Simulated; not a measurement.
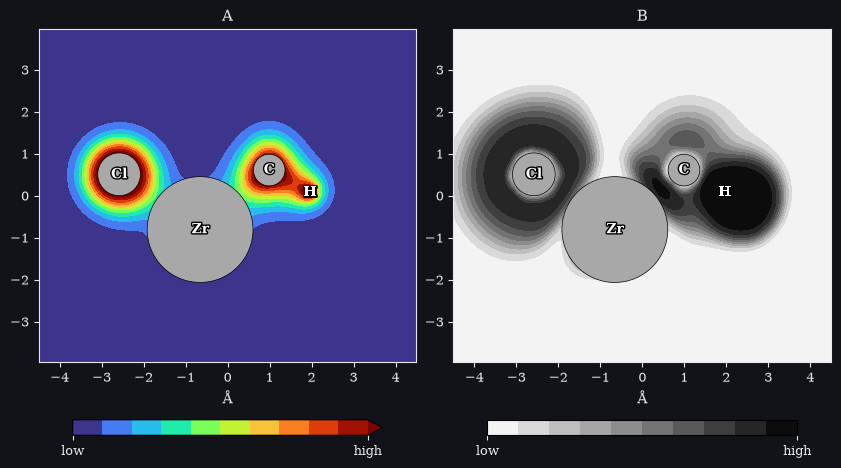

CH₃Cl₃Zr (SMILES [CH3][Zr]([Cl])([Cl])[Cl]): 2 fields on the plane of atoms Zr5, C1 and H8, with unlabelled colour scales. Grey discs cover the atomic cores.

Geometry: PBE0-D4/def2-SVP; core potentials replace the inner electrons of Zr.

Method: isolated molecule in a Gaussian basis; Kohn-Sham density functional theory, functional PBE0.

> Which field does each panel show? The fields are: electron density and electron localisation function.

Panel A: electron density. Panel B: electron localisation function. From the grid: C–Zr (2.17 Å): ρ at the midpoint is about 0.8 e/Å³; the ELF peaks at about 0.90 in the valence shell of C, 0.7 Å from its nucleus, and is about 0.55 at the midpoint. Zr–Cl (2.33 Å): the density is about 0.62 e/Å³ at the midpoint; the ELF peaks at about 0.85 in the valence shell of Cl, 0.8 Å from its nucleus, and is about 0.35 at the midpoint.

Timing: the run behind this (8 atoms in its input) took 10 s of wall time on 2 threads of Arm Neoverse V2. The host was shared with other jobs. The program was a development build.
